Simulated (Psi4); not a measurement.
Run report: ZnH₂O, single-point calculation

System: ZnH₂O.
Method: wB97M-V/6-31G*, RKS (Psi4 1.11).

The geometry comes from this level: PBE0-D4/def2-TZVP.

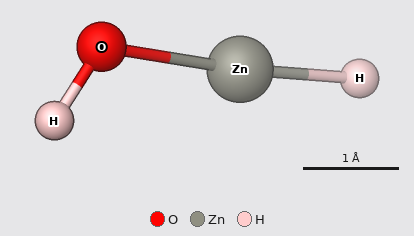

**Figure 1.** The input geometry (ball-and-stick view, seen at a tilt). Sticks mark near contacts. Bond lengths as drawn: H–O 0.96 Å, H–Zn 1.51 Å and O–Zn 1.77 Å.

Input (job.py)
```python
import psi4

psi4.set_memory('1600 MB')
psi4.set_num_threads(1)
psi4.core.set_output_file('psi4.out', False)

m = psi4.geometry("""
O      0.383200    -0.976300     0.546000
Zn     0.072800     0.593300    -0.221100
H     -0.305200    -1.640400     0.498600
H     -0.095300     1.963200    -0.843900
symmetry c1
""")

options = {'basis': '6-31G*', 'reference': 'rks', 'puream': True, 'scf_type': 'pk', 'dft_radial_points': 99, 'dft_spherical_points': 590, 'd_convergence': 0.0001, 'e_convergence': 0.0001}
psi4.set_options(options)

e_tot = psi4.energy('wb97m-v')
print(f'total energy {e_tot:.8f} hartree = {e_tot * 27.211386:.5f} eV')
```

Command:
```bash
python job.py
```

The program's output
```
=> Loading Basis Set <=

    Name: 6-31G*
    Role: ORBITAL
    Keyword: BASIS

         ---------------------------------------------------------
                                   SCF
                              RKS Reference
                        1 Threads,   1525 MiB Core
         ---------------------------------------------------------

  ==> Geometry <==

    Molecular point group: c1
    Full point group: C1

    Geometry (in Angstrom), charge = 0, multiplicity = 1:

       Center              X                  Y                   Z               Mass
    ------------   -----------------  -----------------  -----------------  -----------------
         O            0.256525652313    -1.252584253938     0.616167591901    15.994914619570
         ZN          -0.053874347687     0.317015746062    -0.150932408099    63.929142010000
         H           -0.431874347687    -1.916684253938     0.568767591901     1.007825032230
         H           -0.221974347687     1.686915746062    -0.773732408099     1.007825032230

  Running in c1 symmetry.

  Rotational constants: A =     25.57908  B =      0.35590  C =      0.35102 [cm^-1]
  Rotational constants: A = 766841.66384  B =  10669.70886  C =  10523.28954 [MHz]
  Nuclear repulsion =   94.584574519002743

  Charge       = 0
  Multiplicity = 1
  Electrons    = 40
  Nalpha       = 20
  Nbeta        = 20

  ==> Algorithm <==

  SCF Algorithm Type is PK.
  DIIS enabled.
  MOM disabled.
  Fractional occupation disabled.
  Guess Type is SAD.
  Energy threshold   = 1.00e-04
  Density threshold  = 1.00e-04
  Integral threshold = 1.00e-12

  ==> Primary Basis <==

  Basis Set: 6-31G*
    Blend: 6-31G*
    Number of shells: 22
    Number of basis functions: 52
    Number of Cartesian functions: 58
    Spherical Harmonics?: true
    Max angular momentum: 3

  ==> DFT Potential <==

   => LibXC <=

    Version 7.1.2

   => Composite Functional: WB97M-V <=

    wB97M-V Hyb-GGA Exchange-Correlation Functional

    Deriv               =              1
    GGA                 =           TRUE
    Meta                =           TRUE

    Exchange Hybrid     =           TRUE
    MP2 Hybrid          =          FALSE

   => Exchange-Correlation Functionals <=

    1.0000   wB97M-V exchange-correlation functional

   => Exact (HF) Exchange <=

    0.8500            HF,LR [omega = 0.3000]
    0.1500               HF

   => LibXC Density Thresholds  <==

    XC_HYB_MGGA_XC_WB97M_V:  1.00E-13

   => VV10 Non-Local Parameters <=

    VV10 B              =     6.0000E+00
    VV10 C              =     1.0000E-02

   => Molecular Quadrature <=

    Radial Scheme          =       TREUTLER
    Pruning Scheme         =           NONE
    Nuclear Scheme         =       TREUTLER

    Blocking Scheme        =         OCTREE
    BS radius alpha        =              1
    Pruning alpha          =              1
    Radial Points          =             99
    Spherical Points       =            590
    Total Points           =         224362
    Total Blocks           =           1670
    Max Points             =            256
    Max Functions          =             52
    Weights Tolerance      =       1.00E-15

  ==> Integral Setup <==

  Using in-core PK algorithm.
   Calculation information:
      Number of atoms:                   4
      Number of AO shells:              22
      Number of primitives:             66
      Number of atomic orbitals:        58
      Number of basis functions:        52

      Integral cutoff                 1.00e-12
      Number of threads:                 1

  Performing in-core PK
  Using 2850393 doubles for integral storage.
  We computed 31210 shell quartets total.
  Whereas there are 32131 unique shell quartets.

  Computing range-separated integrals for PK
  We computed 31210 wK shell quartets total.
  Whereas there are 32131 wK unique shell quartets.

  ==> DiskJK: Disk-Based J/K Matrices <==

    J tasked:                  Yes
    K tasked:                  Yes
    wK tasked:                 Yes
    Omega:               3.000E-01
    Memory [MiB]:              460
    Schwarz Cutoff:          1E-12

  Cached 100.0% of DFT collocation blocks in 0.668 [GiB].

  Minimum eigenvalue in the overlap matrix is 3.9986559905E-02.
  Reciprocal condition number of the overlap matrix is 1.0948790678E-02.
    Using symmetric orthogonalization.

  ==> Pre-Iterations <==

  SCF Guess: Superposition of Atomic Densities via on-the-fly atomic UHF (no occupation information).

   -------------------------
    Irrep   Nso     Nmo
   -------------------------
     A         52      52
   -------------------------
    Total      52      52
   -------------------------

  ==> Iterations <==

                        Total Energy        Delta E     RMS |[F,P]|

   @RKS iter SAD: -1851.73829090183267   -1.85174e+03   0.00000e+00
   @RKS iter   1: -1853.42121653193772   -1.68293e+00   5.42608e-02 ADIIS/DIIS
   @RKS iter   2: -1813.44990682432149    3.99713e+01   1.13113e-01 ADIIS
   @RKS iter   3: -1854.37648555825626   -4.09266e+01   4.44553e-02 ADIIS/DIIS
   @RKS iter   4: -1855.34668176779292   -9.70196e-01   2.71585e-03 ADIIS/DIIS
   @RKS iter   5: -1855.35045194456757   -3.77018e-03   1.96433e-03 ADIIS/DIIS
   @RKS iter   6: -1855.35431481346154   -3.86287e-03   2.35465e-04 ADIIS/DIIS
   @RKS iter   7: -1855.35448492987325   -1.70116e-04   1.06922e-04 ADIIS/DIIS
   @RKS iter   8: -1855.35450227895899   -1.73491e-05   9.42103e-06 DIIS
  Energy and wave function converged.

  ==> Post-Iterations <==

   Electrons on quadrature grid:
      Ntotal   =   39.9999999556 ; deviation = -4.438e-08

    Orbital Energies [Eh]
    ---------------------

    Doubly Occupied:

       1A   -347.827368     2A    -42.501747     3A    -37.377539
       4A    -37.377123     5A    -37.376381     6A    -19.308313
       7A     -4.980745     8A     -3.340346     9A     -3.339129
      10A     -3.338513    11A     -1.060408    12A     -0.618083
      13A     -0.580092    14A     -0.576612    15A     -0.571649
      16A     -0.571639    17A     -0.512379    18A     -0.424928
      19A     -0.389552    20A     -0.374261

    Virtual:

      21A      0.042093    22A      0.054916    23A      0.067907
      24A      0.137991    25A      0.218467    26A      0.254155
      27A      0.266763    28A      0.290516    29A      0.509502
      30A      0.973935    31A      1.028205    32A      1.066710
      33A      1.129063    34A      1.271442    35A      1.594869
      36A      1.764946    37A      1.816951    38A      1.878142
      39A      1.888236    40A      2.188106    41A      2.194143
      42A      2.280273    43A      2.280544    44A      2.400284
      45A      2.448272    46A      2.448314    47A      2.471252
      48A      2.547626    49A      2.589377    50A      2.736084
      51A      2.787474    52A      3.286669

    Final Occupation by Irrep:
              A
    DOCC [    20 ]
    NA   [    20 ]
    NB   [    20 ]

  @RKS Final Energy: -1855.35450227895899

   => Energetics <=

    Nuclear Repulsion Energy =             94.5845745190027429
    One-Electron Energy =               -2775.8784806853600458
    Two-Electron Energy =                 889.0348281368208063
    DFT Exchange-Correlation Energy =     -63.2636465292362757
    Empirical Dispersion Energy =           0.0000000000000000
    VV10 Nonlocal Energy =                  0.1682222798140486
    Total Energy =                      -1855.3545022789587620

Computation Completed

Properties will be evaluated at   0.000000,   0.000000,   0.000000 [a0]

Properties computed using the SCF density matrix

 Multipole Moments:

 ------------------------------------------------------------------------------------
     Multipole            Electronic (a.u.)      Nuclear  (a.u.)        Total (a.u.)
 ------------------------------------------------------------------------------------

 L = 1.  Multiply by 2.5417464519 to convert [e a0] to [Debye]
 Dipole X            :         -0.1454068           -0.4117220           -0.5571288
 Dipole Y            :          1.3843596           -1.3983409           -0.0139813
 Dipole Z            :         -0.6184009            0.3711492           -0.2472518
 Magnitude           :                                                    0.6096896

 ------------------------------------------------------------------------------------

	total time  =         22 seconds =       0.37 minutes
```

Standard output
```
total energy -1855.35450228 hartree = -50486.76753 eV
```

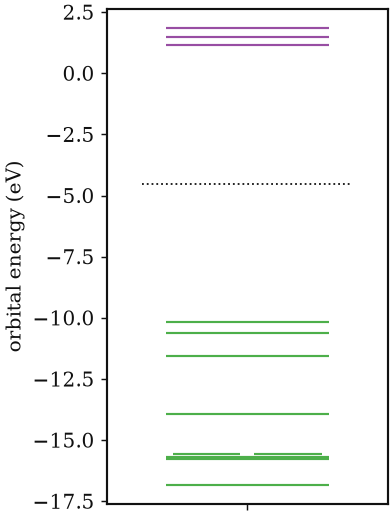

**Figure 2.** Orbital energies near the frontier; the dotted line parts filled from empty levels, and levels within 0.02 eV of each other stand side by side. Highest filled −10.18 eV, lowest empty 1.15 eV, 11.33 eV apart.

Results in brief

```tsv
quantity	value
outcome	converged
total energy	−1855.354502 hartree
basis functions	52
HOMO	−10.18 eV
LUMO	1.15 eV
dipole moment	1.55 D
hardware	1 thread of Intel Xeon (Sapphire Rapids), 16 GiB of memory available, shared host
wall time	24 s
peak memory	0.95 GiB
```
